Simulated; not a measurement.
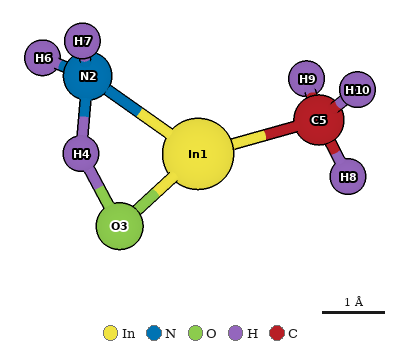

Starting structure of CH₆InNO. A ball-and-stick model, seen at a tilt.

The reaction that was planned forms N2–H4 and breaks In1–N2, O3–H4 (atoms numbered from 1 in input order).

These are results of RKS PBE0-D4/def2-SVP, not measurements.

Input
```yaml
crystal:
  periodic: [false, false, false]
  atoms:
    - {symbol: In, position_ang: [-0.295700, -0.249500, -0.462300]}
    - {symbol: N, position_ang: [1.516200, -1.089700, 0.596500]}
    - {symbol: O, position_ang: [0.105200, -1.898700, -1.302700]}
    - {symbol: H, position_ang: [1.052900, -1.820000, -0.366600]}
    - {symbol: C, position_ang: [-1.456700, 1.652500, -0.126100]}
    - {symbol: H, position_ang: [1.499700, -1.596700, 1.475500]}
    - {symbol: H, position_ang: [2.478400, -0.821700, 0.417800]}
    - {symbol: H, position_ang: [-2.409800, 1.559200, -0.641100]}
    - {symbol: H, position_ang: [-1.606100, 1.782400, 0.940100]}
    - {symbol: H, position_ang: [-0.884000, 2.482000, -0.531100]}
basis:
  gaussian: {orbitals: def2-SVP}
hamiltonian: {xc: pbe0, dispersion: d4}
relax: {f_tol: 0.04, max_steps: 150, escape_saddle: false, constraints: [{distance: [1, 3]}, {distance: [0, 1]}, {distance: [2, 3]}]}
```

Command:
```bash
dft run in.yaml --threads 4 --pin off --events-out ev --progress --plain --max-ram 9574MiB
```

Where does the constrained relaxation end?

Answer. The largest move after the best rigid fit is that of H7, 0.22 Å. By element the largest moves are H 0.22 Å, C 0.13 Å, In 0.13 Å, N 0.10 Å, O 0.08 Å. Among the contacts that change: In1–C5 2.254 → 2.125 Å, In1–O3 1.894 → 1.931 Å, C5–H9 1.084 → 1.098 Å, C5–H10 1.086 → 1.098 Å. Bond angles that change, for instance: O3–In1–C5 155.5° → 163.5°, N2–In1–C5 131.1° → 124.4°, H4–N2–H6 110.9° → 115.4°. After 3 geometry steps the energy has fallen by 0.167 eV. Largest force component left free by the constraints: 1.9 eV/Å at the start, 0.037 eV/Å at the end.

Final geometry:

```xyz
10

In   -0.3861   -0.2755   -0.5468
N     1.4353   -1.0395    0.5527
O     0.1115   -1.9686   -1.3313
H     1.0456   -1.8399   -0.3870
C    -1.3692    1.5571   -0.1113
H     1.3903   -1.4194    1.4985
H     2.3637   -0.6352    0.4279
H    -2.3512    1.5873   -0.5998
H    -1.4896    1.6473    0.9761
H    -0.7502    2.3862   -0.4790
```

After the run, drawn alike:

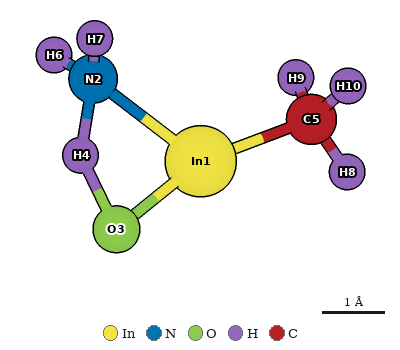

Time and hardware: a run of the PBE0-D4/def2-SVP calculation behind this (10 atoms in its input) took 8 s on 4 threads of Arm Neoverse V1. The host was shared, and the program was a development build.
